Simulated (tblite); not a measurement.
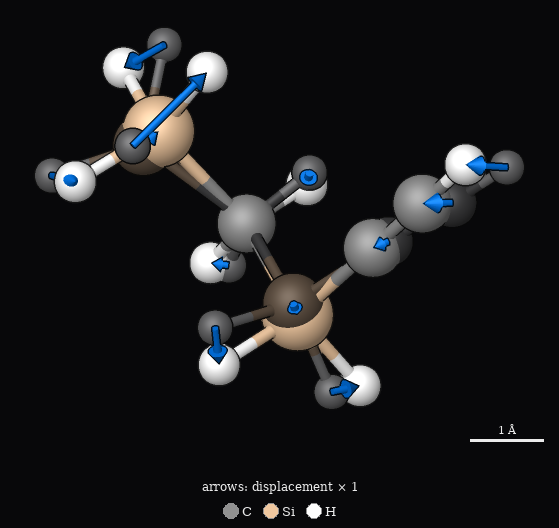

This is a relaxation of C$_{3}$H$_{8}$Si$_{2}$. The starting structure is drawn faded, the final one solid; blue arrows show the displacements, at their true length. The two geometries are superimposed by the best rigid fit.

A ball-and-stick model, seen at a tilt.

Level of theory: GFN2-xTB geometry optimisation, gas phase in tblite 0.8.0. 

Q: Atoms of which element are displaced furthest, and by how much?

A: Hydrogen: up to 1.49 Å, against 0.47 Å for carbon.

Q: What happened in the run?

A: An H atom moves most after the best rigid fit: 1.49 Å. Largest moves by element: H 1.49 Å, C 0.47 Å, Si 0.29 Å. Some distances before and after: C–Si 1.822 → 1.851 Å, C–Si 1.874 → 1.899 Å, H–Si 1.487 → 1.468 Å, C–H 1.109 → 1.091 Å. Bond angles that change, for instance: H–C–H 111.6° → 106.0°, Si–C–H 103.5° → 108.7°, Si–C–Si 111.1° → 115.7°. Among other motions, groups turn about C–Si by about 45°, C–Si by about 30°. Over 86 geometry steps the energy falls by 0.199 eV. Cost: 0.46 s on 1 thread of Intel(R) Xeon(R) Platinum 8488C, with other jobs on the host.
